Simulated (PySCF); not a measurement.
**C₃H₈AlFN₂: density, localisation and related maps**

Input

```
{"job": {"kind": "nmr", "xc": "PBE0", "basis": "pcSseg-1"}, "charge": 0, "multiplicity": 1}
C     -1.261632    -1.676503    -0.035198
Al    -0.453773    -0.037903     0.737624
N     -0.688215     1.366114    -0.781457
F     -1.165673     0.911346     1.902459
C      1.595925    -0.057895     0.893820
C      2.053413     0.398047    -0.364546
N      2.303610     0.809332    -1.411381
H     -1.264593    -2.509405     0.672439
H     -0.701683    -2.024082    -0.906862
H     -2.299884    -1.556477    -0.355800
H     -0.754152     2.297466    -0.374531
H     -1.495577     1.229954    -1.384422
H      0.155980     1.336846    -1.358499
H      1.998000     0.590973     1.678339
H      1.973839    -1.069823     1.066102
```

Launched as:

```sh
OMP_NUM_THREADS=1 python probes_run.py task.json out
```

Geometry: GFN2-xTB.

Level of theory: PBE0/pcSseg-1, SCF density, gas phase, non-relativistic (PySCF).

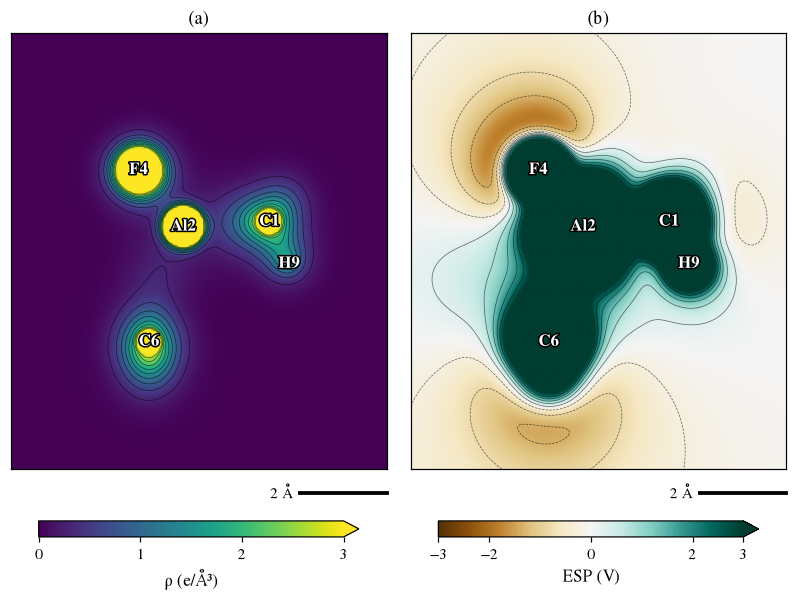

Figure 1. (a) electron density; (b) molecular electrostatic potential on the plane of atoms C1, Al2 and F4.

What do the fields say about this system?

- The section cuts through C, Al, F and H sites.
- Al–F (1.66 Å): ρ at the midpoint is about 0.82 e/Å³.
- C–Al (1.98 Å): the density is about 0.69 e/Å³ at the midpoint.
- In this plane, outside the dense part of the molecule, the potential is most negative (−1.9 V) near F4.

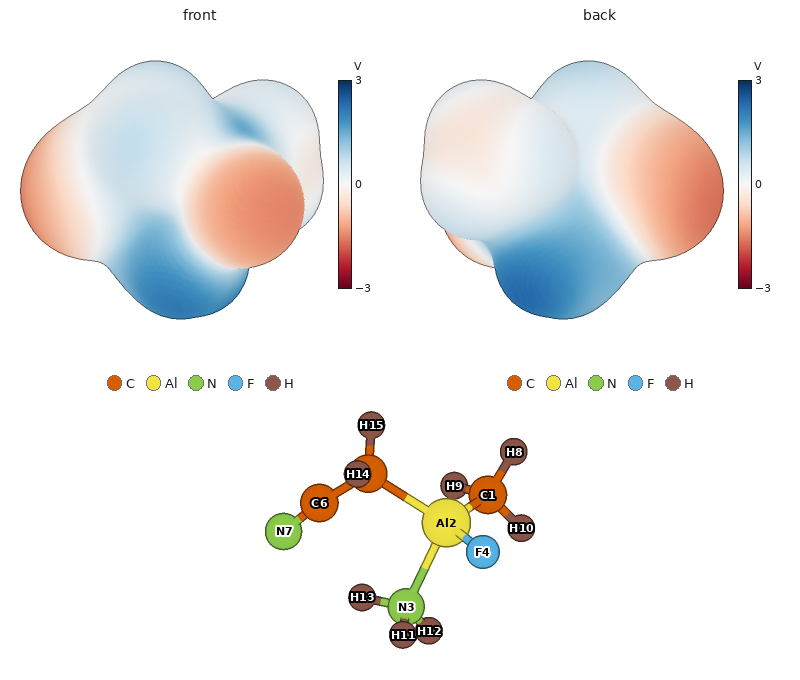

Figure 2. The electrostatic potential painted on the density surface at 0.001 e/bohr³, seen from the front and from behind; the colour scale runs from red (negative) to blue (positive). The bare structure is drawn below in the same view.

Describe the electrostatic potential map.

The most negative region (about −1.6 V, or −37 kcal/mol for a unit charge) lies over N7, the most positive (about +2.3 V, or +53 kcal/mol for a unit charge) over H12. N7 is a likely acceptor of a hydrogen bond.

How polar is the molecule by this calculation?

Its dipole moment is 2.31 D.

Cost: the PBE0/pcSseg-1 NMR shielding run behind this (15 atoms in its input) needed 47 s (wall time) on one thread of Arm Neoverse N1, with a peak memory of 0.75 GiB. The host was shared with other jobs.
